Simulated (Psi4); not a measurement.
**Geometry relaxation, with input and output: SnBr2 (part 1 of 3)**

The run: geometry relaxation of SnBr2, SMILES [Br][Sn][Br]. Method and program: PBE/def2-SVP, RKS, dispersion D4, core potentials def2 (Psi4 1.11).

The geometry comes from this level: GFN2-xTB, rattled.

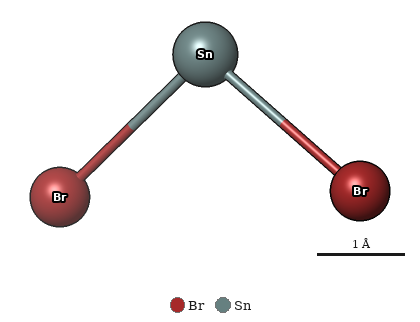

Fig. 1: The starting structure (ball-and-stick view, seen at a tilt). Sticks mark near contacts. Bond lengths as drawn: Br–Sn 2.49 to 2.56 Å.

Input file (br2sn.inp)
```
memory 3.3 GB

molecule m {
  0 1
  Br    -1.772790     0.345520    -0.909146
  Sn     0.396311     0.903905     0.340759
  Br     1.369753    -1.374857     0.615767
  units angstrom
  symmetry c1
}

set {
  reference rks
  scf_type df
  geom_maxiter 60
  max_force_g_convergence 0.0005
}

opt("pbe-d4/def2-SVP")
```

Launched with:
```bash
psi4 br2sn.inp br2sn.out -n 2
```

Output
```
Psi4 1.11 release

gradient() will perform analytic gradient computation.

   => Loading Basis Set <=

    Name: DEF2-SVP
    Role: ORBITAL
    Keyword: BASIS

    !!!  WARNING: ECP capability is in beta. Please check occupations closely.  !!!

   => PBE-D4(BJ,EEQ)ATM: Empirical Dispersion <=

        a1 =       0.385750
        a2 =       4.806885
       alp =      16.000000
        s6 =       1.000000
        s8 =       0.959481
        s9 =       1.000000
        ga =       3.000000
        gc =       2.000000
        wf =       6.000000

         ---------------------------------------------------------
                                   SCF
                              RKS Reference
                        2 Threads,   3147 MiB Core
         ---------------------------------------------------------

  ==> Geometry <==

    Molecular point group: c1
    Full point group: Cs

    Geometry (in Angstrom), charge = 0, multiplicity = 1:

       Center              X                  Y                   Z               Mass
    ------------   -----------------  -----------------  -----------------  -----------------
         BR          -2.071828053629     0.248993811194    -0.000000000000    78.918337600000
         SN           0.431009412165     0.810117759415     0.000000000000   119.902201630000
         BR           1.416986872054    -1.479821853034     0.000000000000    78.918337600000

  Running in c1 symmetry.

  Rotational constants: A =      0.09500  B =      0.02817  C =      0.02173 [cm^-1]
  Rotational constants: A =   2847.95682  B =    844.49886  C =    651.35414 [MHz]
  Nuclear repulsion =  488.776732804071514

  Charge       = 0
  Multiplicity = 1
  Electrons    = 92
  Nalpha       = 46
  Nbeta        = 46

  ==> Algorithm <==

  SCF Algorithm Type is DF.
  DIIS enabled.
  MOM disabled.
  Fractional occupation disabled.
  Guess Type is SAD.
  Energy threshold   = 1.00e-08
  Density threshold  = 1.00e-08
  Integral threshold = 1.00e-12

  ==> Primary Basis <==

  Basis Set: DEF2-SVP
    Blend: DEF2-SVP
    Number of shells: 34
    Number of basis functions: 90
    Number of Cartesian functions: 98
    Spherical Harmonics?: true
    Max angular momentum: 2

  Core potential: DEF2-SVP
    Number of shells: 4
    Number of ECP primitives: 18
    Number of ECP core electrons: 28
    Max angular momentum: 3

  ==> DFT Potential <==

   => LibXC <=

    Version 7.1.2

   => Composite Functional: PBE-D4BJEEQATM <=

    PBE GGA Exchange-Correlation Functional

    Deriv               =              1
    GGA                 =           TRUE
    Meta                =          FALSE

    Exchange Hybrid     =          FALSE
    MP2 Hybrid          =          FALSE

   => Exchange Functionals <=

    1.0000     XC_GGA_X_PBE

   => Correlation Functionals <=

    1.0000     XC_GGA_C_PBE

   => LibXC Density Thresholds  <==

    XC_GGA_C_PBE:  1.00E-12
    XC_GGA_X_PBE:  1.00E-15

   => Molecular Quadrature <=

    Radial Scheme          =       TREUTLER
    Pruning Scheme         =           NONE
    Nuclear Scheme         =       TREUTLER

    Blocking Scheme        =         OCTREE
    BS radius alpha        =              1
    Pruning alpha          =              1
    Radial Points          =             75
    Spherical Points       =            302
    Total Points           =          62765
    Total Blocks           =            567
    Max Points             =            254
    Max Functions          =             79
    Weights Tolerance      =       1.00E-15

   => Loading Basis Set <=

    Name: (DEF2-SVP AUX)
    Role: JKFIT
    Keyword: DF_BASIS_SCF

  ==> Integral Setup <==

  DFHelper Memory: AOs need 0.047 GiB; user supplied 2.200 GiB.
  SCF_SUBTYPE=INCORE selected. In-core MEM_DF algorithm will be used.
  Using in-core AOs.

  ==> MemDFJK: Density-Fitted J/K Matrices <==

    J tasked:                   Yes
    K tasked:                    No
    wK tasked:                   No
    Memory [MiB]:              2252
    Algorithm:                 Core
    Schwarz Cutoff:           1E-12
    Mask sparsity (%):      10.7901
    Fitting Condition:        1E-10

   => Auxiliary Basis Set <=

  Basis Set: (DEF2-SVP AUX)
    Blend: DEF2-UNIVERSAL-JKFIT
    Number of shells: 166
    Number of basis functions: 750
    Number of Cartesian functions: 1051
    Spherical Harmonics?: true
    Max angular momentum: 5

  Cached 100.0% of DFT collocation blocks in 0.105 [GiB].

  Minimum eigenvalue in the overlap matrix is 2.0090865968E-02.
  Reciprocal condition number of the overlap matrix is 6.0032904207E-03.
    Using symmetric orthogonalization.

  ==> Pre-Iterations <==

  SCF Guess: Superposition of Atomic Densities via on-the-fly atomic UHF (no occupation information).

   -------------------------
    Irrep   Nso     Nmo
   -------------------------
     A         90      90
   -------------------------
    Total      90      90
   -------------------------

  ==> Iterations <==

                           Total Energy        Delta E     RMS |[F,P]|

   @DF-RKS iter SAD: -5357.44302421733755   -5.35744e+03   0.00000e+00
   @DF-RKS iter   1: -5360.60411451887376   -3.16109e+00   2.28890e-02 DIIS/ADIIS
   @DF-RKS iter   2: -5359.77635429599013    8.27760e-01   2.77106e-02 DIIS/ADIIS
   @DF-RKS iter   3: -5361.16075571663168   -1.38440e+00   4.93132e-03 DIIS/ADIIS
   @DF-RKS iter   4: -5361.32516327492613   -1.64408e-01   1.36432e-03 DIIS/ADIIS
   @DF-RKS iter   5: -5361.33209682860434   -6.93355e-03   5.70327e-04 DIIS/ADIIS
   @DF-RKS iter   6: -5361.33397595954921   -1.87913e-03   2.63188e-04 DIIS/ADIIS
   @DF-RKS iter   7: -5361.33434718560056   -3.71226e-04   6.00229e-05 DIIS
   @DF-RKS iter   8: -5361.33436711008653   -1.99245e-05   1.67452e-05 DIIS
   @DF-RKS iter   9: -5361.33436906811585   -1.95803e-06   2.38929e-06 DIIS
   @DF-RKS iter  10: -5361.33436911163517   -4.35193e-08   3.34312e-07 DIIS
   @DF-RKS iter  11: -5361.33436911223907   -6.03904e-10   5.77898e-08 DIIS
   @DF-RKS iter  12: -5361.33436911227000   -3.09228e-11   1.23122e-08 DIIS
   @DF-RKS iter  13: -5361.33436911226727    2.72848e-12   3.08689e-09 DIIS
  Energy and wave function converged.

  ==> Post-Iterations <==

   Electrons on quadrature grid:
      Ntotal   =   92.0000095039 ; deviation = 9.504e-06

    Orbital Energies [Eh]
    ---------------------

    Doubly Occupied:

       1A   -480.932716     2A   -480.924387     3A    -61.773632
       4A    -61.764980     5A    -55.702934     6A    -55.701671
       7A    -55.700927     8A    -55.694386     9A    -55.693028
      10A    -55.692289    11A     -8.398494    12A     -8.389546
      13A     -6.274862    14A     -6.270055    15A     -6.267695
      16A     -6.266010    17A     -6.261034    18A     -6.258702
      19A     -4.936767    20A     -3.321013    21A     -3.316068
      22A     -3.313951    23A     -2.477786    24A     -2.476881
      25A     -2.475177    26A     -2.471474    27A     -2.471324
      28A     -2.468868    29A     -2.467836    30A     -2.466187
      31A     -2.462454    32A     -2.462269    33A     -0.982660
      34A     -0.980532    35A     -0.978623    36A     -0.978330
      37A     -0.974741    38A     -0.698730    39A     -0.680841
      40A     -0.440867    41A     -0.313122    42A     -0.280758
      43A     -0.277987    44A     -0.257279    45A     -0.247294
      46A     -0.239711

    Virtual:

      47A     -0.137944    48A     -0.060402    49A     -0.052160
      50A      0.103720    51A      0.162358    52A      0.173200
      53A      0.188663    54A      0.245086    55A      0.246098
      56A      0.258859    57A      0.301317    58A      0.328863
      59A      0.417545    60A      0.457682    61A      0.481542
      62A      0.483418    63A      0.488463    64A      0.490957
      65A      0.495262    66A      0.533712    67A      0.540076
      68A      0.548554    69A      0.557053    70A      0.634260
      71A      0.639094    72A      0.667534    73A      0.673055
      74A      0.711317    75A      0.905264    76A      0.943477
      77A      3.308067    78A      3.309603    79A      3.316287
      80A      3.317409    81A      3.320359    82A      3.341146
      83A      3.352271    84A      3.388055    85A      3.457495
      86A      3.506914    87A     14.240037    88A     14.572183
      89A     14.850181    90A     51.501147

    Final Occupation by Irrep:
              A
    DOCC [    46 ]
    NA   [    46 ]
    NB   [    46 ]

  @DF-RKS Final Energy: -5361.33436911226727

   => Energetics <=

    Nuclear Repulsion Energy =            488.7767328040715142
    One-Electron Energy =               -8516.8826927410227654
    Two-Electron Energy =                2866.7349098875629352
    DFT Exchange-Correlation Energy =    -199.9589537658250151
    Empirical Dispersion Energy =          -0.0043652970545954
    VV10 Nonlocal Energy =                  0.0000000000000000
    Total Energy =                      -5361.3343691122672681

Computation Completed

Properties will be evaluated at   0.000000,   0.000000,   0.000000 [a0]

Properties computed using the SCF density matrix

 Multipole Moments:

 ------------------------------------------------------------------------------------
     Multipole            Electronic (a.u.)      Nuclear  (a.u.)        Total (a.u.)
 ------------------------------------------------------------------------------------

 L = 1.  Multiply by 2.5417464519 to convert [e a0] to [Debye]
 Dipole X            :         25.9914560          -25.3926927            0.5987633
 Dipole Y            :         48.5994917          -47.7276614            0.8718303
 Dipole Z            :         -0.0000000            0.0000000           -0.0000000
 Magnitude           :                                                    1.0576415

 ------------------------------------------------------------------------------------

	total time  =         22 seconds =       0.37 minutes

         ------------------------------------------------------------
                                   SCF GRAD
         ------------------------------------------------------------

  ==> Geometry <==

    Molecular point group: c1
    Full point group: Cs

    Geometry (in Angstrom), charge = 0, multiplicity = 1:

       Center              X                  Y                   Z               Mass
    ------------   -----------------  -----------------  -----------------  -----------------
         BR          -2.071828053629     0.248993811194    -0.000000000000    78.918337600000
         SN           0.431009412165     0.810117759415     0.000000000000   119.902201630000
         BR           1.416986872054    -1.479821853034     0.000000000000    78.918337600000

  Nuclear repulsion =  488.776732804071514

  ==> Basis Set <==

  Basis Set: DEF2-SVP
    Blend: DEF2-SVP
    Number of shells: 34
    Number of basis functions: 90
    Number of Cartesian functions: 98
    Spherical Harmonics?: true
    Max angular momentum: 2

  Core potential: DEF2-SVP
    Number of shells: 4
    Number of ECP primitives: 18
    Number of ECP core electrons: 28
    Max angular momentum: 3

  ==> DFJKGrad: Density-Fitted SCF Gradients <==

    Gradient:                    1
    J tasked:                  Yes
    K tasked:                   No
    wK tasked:                  No
    Integrals threads:           2
    Memory [MiB]:             2360
    Schwarz Cutoff:          1E-12
    Fitting Condition:       1E-10

   => Auxiliary Basis Set <=

  Basis Set: (DEF2-SVP AUX)
    Blend: DEF2-UNIVERSAL-JKFIT
    Number of shells: 166
    Number of basis functions: 750
    Number of Cartesian functions: 1051
    Spherical Harmonics?: true
    Max angular momentum: 5

   => Molecular Quadrature <=

    Radial Scheme          =       TREUTLER
    Pruning Scheme         =           NONE
    Nuclear Scheme         =       TREUTLER

    Blocking Scheme        =         OCTREE
    BS radius alpha        =              1
    Pruning alpha          =              1
    Radial Points          =             75
    Spherical Points       =            302
    Total Points           =          62765
    Total Blocks           =            567
    Max Points             =            254
    Max Functions          =             79
    Weights Tolerance      =       1.00E-15

  -Total Gradient:
     Atom            X                  Y                   Z
    ------   -----------------  -----------------  -----------------
       1        0.000287249610    -0.000230335538     0.000000000031
       2        0.005239358062    -0.014100805141    -0.000000000063
       3       -0.006215275474     0.013751218618     0.000000000032

	total time  =          6 seconds =       0.10 minutes

    			-----------------------------------------

    			 OPTKING 3.0: for geometry optimizations

    			        with contributions from

    			-----------------------------------------

	                            ===> Fragment 1 <==

	 Z (Atomic Numbers)          Masses                          Geom
	      35.000000            78.918338         -3.91518760  0.47053011 -0.00000000
	      50.000000            119.902202         0.81448975  1.53090069  0.00000000
	      35.000000            78.918338          2.67771711 -2.79645802  0.00000000

	 - Coordinate -           - BOHR/RAD -       - ANG/DEG -
	 R(1,2)           =         4.847085           2.564967
	 R(2,3)           =         4.711438           2.493186
	 B(1,2,3)         =         1.756826         100.658741

	        --- Internal Coordinate Step in ANG or DEG, aJ/ANG or AJ/DEG ---
	-------------------------------------------------------------------------------
	           Coordinate      Previous         Force          Change          New
	           ----------      --------        ------          ------        ------
	               R(1,2)       2.56497        0.00439        0.00339       2.56836
	               R(2,3)       2.49319        0.12471        0.08321       2.57640
	             B(1,2,3)     100.65874        0.00002        0.07070     100.72944
	-------------------------------------------------------------------------------

	                                 ==> Convergence Check <==

	Measures of convergence in internal coordinates in au.

	Criteria marked as inactive (o), active & met (*), and active & unmet ( ).

	----------------------------------------------------------------------------------------------~
	   Step    Total Energy     Delta E     Max Force     RMS Force      Max Disp      RMS Disp   ~
	----------------------------------------------------------------------------------------------~
	  Convergence Criteria              o    5.00e-04 *             o             o             o~
	----------------------------------------------------------------------------------------------~
	     1   -5361.33436911   -5.36e+03 o    1.51e-02      8.75e-03 o    1.57e-01 o    9.09e-02 o  ~
	----------------------------------------------------------------------------------------------

Next Geometry in Ang
	Fragment 1 (Ang)

	   Br  -2.0886142169   0.2605300490  -0.0000000000
	   Sn   0.4138460634   0.8386041024  -0.0000000000
	   Br   1.4509363841  -1.5198444339   0.0000000000

    Structure for next step:
    Molecular point group: c1
    Full point group: Cs

    Geometry (in Angstrom), charge = 0, multiplicity = 1:

    BR          -2.086081548910     0.256326530866    -0.000000000000
    SN           0.416378731337     0.834400584271    -0.000000000000
    BR           1.453469052024    -1.524047951996     0.000000000000

gradient() will perform analytic gradient computation.

  ==> Geometry <==

    Molecular point group: c1
    Full point group: Cs

    Geometry (in Angstrom), charge = 0, multiplicity = 1:

       Center              X                  Y                   Z               Mass
    ------------   -----------------  -----------------  -----------------  -----------------
         BR          -2.086081548910     0.256326530866    -0.000000000000    78.918337600000
         SN           0.416378731337     0.834400584271    -0.000000000000   119.902201630000
         BR           1.453469052024    -1.524047951996     0.000000000000    78.918337600000

  Running in c1 symmetry.

  Rotational constants: A =      0.09188  B =      0.02721  C =      0.02100 [cm^-1]
  Rotational constants: A =   2754.54714  B =    815.86611  C =    629.43461 [MHz]
  Nuclear repulsion =  480.413048234395603

  Charge       = 0
  Multiplicity = 1
  Electrons    = 92
  Nalpha       = 46
  Nbeta        = 46

  ==> Algorithm <==

  SCF Algorithm Type is DF.
  DIIS enabled.
  MOM disabled.
  Fractional occupation disabled.
  Guess Type is READ.
  Energy threshold   = 1.00e-08
  Density threshold  = 1.00e-08
  Integral threshold = 1.00e-12

   => Molecular Quadrature <=

    Radial Scheme          =       TREUTLER
    Pruning Scheme         =           NONE
    Nuclear Scheme         =       TREUTLER

    Blocking Scheme        =         OCTREE
    BS radius alpha        =              1
    Pruning alpha          =              1
    Radial Points          =             75
    Spherical Points       =            302
    Total Points           =          62783
    Total Blocks           =            563
    Max Points             =            255
    Max Functions          =             79
    Weights Tolerance      =       1.00E-15

   => Loading Basis Set <=

    Name: DEF2-SVP
    Role: ORBITAL
    Keyword: BASIS

    !!!  WARNING: ECP capability is in beta. Please check occupations closely.  !!!

  Reading orbitals from file scr/br2sn.m.1882.180.npy, no projection.

  ==> Integral Setup <==

  DFHelper Memory: AOs need 0.047 GiB; user supplied 2.201 GiB.
  SCF_SUBTYPE=INCORE selected. In-core MEM_DF algorithm will be used.
  Using in-core AOs.

  ==> MemDFJK: Density-Fitted J/K Matrices <==

    J tasked:                   Yes
    K tasked:                    No
    wK tasked:                   No
    Memory [MiB]:              2253
    Algorithm:                 Core
    Schwarz Cutoff:           1E-12
    Mask sparsity (%):      11.0370
    Fitting Condition:        1E-10

   => Auxiliary Basis Set <=
```

The Psi4 run behind this (3 atoms in its input) took 69 s of wall time on 2 threads of AMD EPYC (Zen 3). The host was shared, so the time is rough.
